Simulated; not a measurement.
# Relaxation around Cl on the N site in BN

Cl on the N site in BN, a crystal with space group P6₃mc: charge state +2, in a supercell of 128 atoms. The atoms were relaxed with r²SCAN.

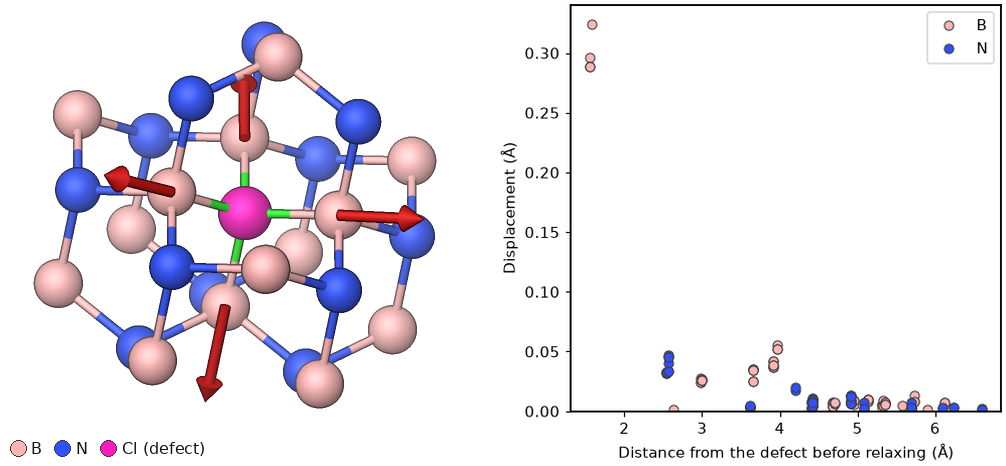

Left: the surroundings of the defect before relaxing, with arrows 5 times as long as the displacements. Right: how far each other atom moves.

The nearest neighbours of the Cl atom are four B. Their distance from it grows from 1.56 to 1.86 Å on average. The largest displacement of another atom is 0.32 Å; beyond 4.9 Å, half the shortest distance between a defect and its periodic image, no atom moves by more than 0.02 Å.

Measured cost: 3.1 min on 4 threads of Arm Neoverse V2, shared host (relaxation of atoms, r2SCAN, B64N63Cl, 128 atoms, charge +2, k-mesh 1×1×1, cutoff 500 eV).
